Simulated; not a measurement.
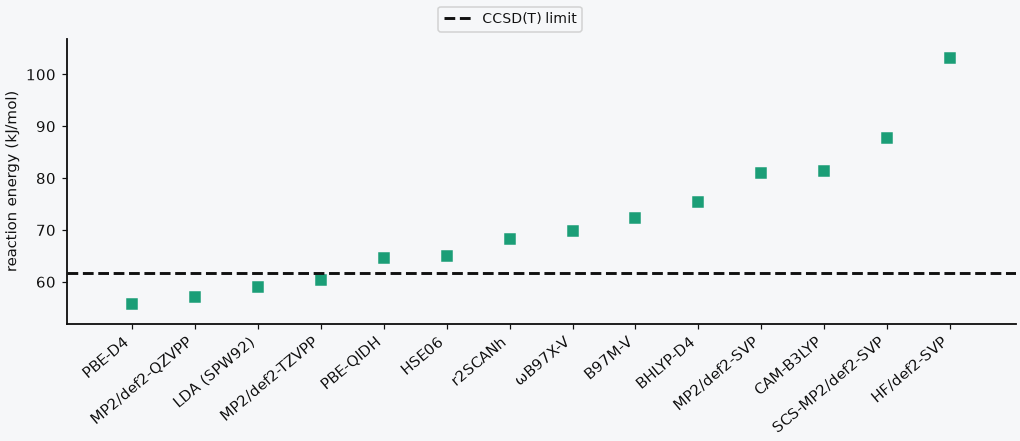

Electronic reaction energy of BClF₂ (FB(F)Cl) + CH₄S (CS) → CH₃BClFS (CSB(F)Cl) + HF (F) (SMILES in brackets) at several levels (functionals in def2-TZVPP unless a basis is named), isolated molecules at PBE0-D4 triple-zeta geometries, minima by their frequencies, no zero-point or thermal terms. The line is frozen-core CCSD(T) at the basis limit (MP2 extrapolated from triple and quadruple zeta, plus CCSD(T) less MP2 in a smaller set). PBE-QIDH holds a correlation term that converges slowly with the basis, so part of the distance to the limit is basis error. No dispersion term is added to PBE-QIDH, HSE06, r2SCANh and CAM-B3LYP. The distance of MP2/def2-QZVPP, MP2/def2-TZVPP, MP2/def2-SVP, SCS-MP2/def2-SVP and HF/def2-SVP to the limit includes basis error. The limit lies 6.4 kJ/mol from CCSD(T)/def2-TZVPP, so the line itself is uncertain by a part of that.

> What range do the values span, the line included?

From 55.7 kJ/mol (PBE-D4) to 103.1 kJ/mol (HF/def2-SVP).

> Which level comes closest to the line (CCSD(T) limit), and which misses most?

Closest MP2/def2-TZVPP (60.4 kJ/mol), against 61.7 kJ/mol; farthest HF/def2-SVP (103.1 kJ/mol).

Note: one conformer of each flexible molecule.
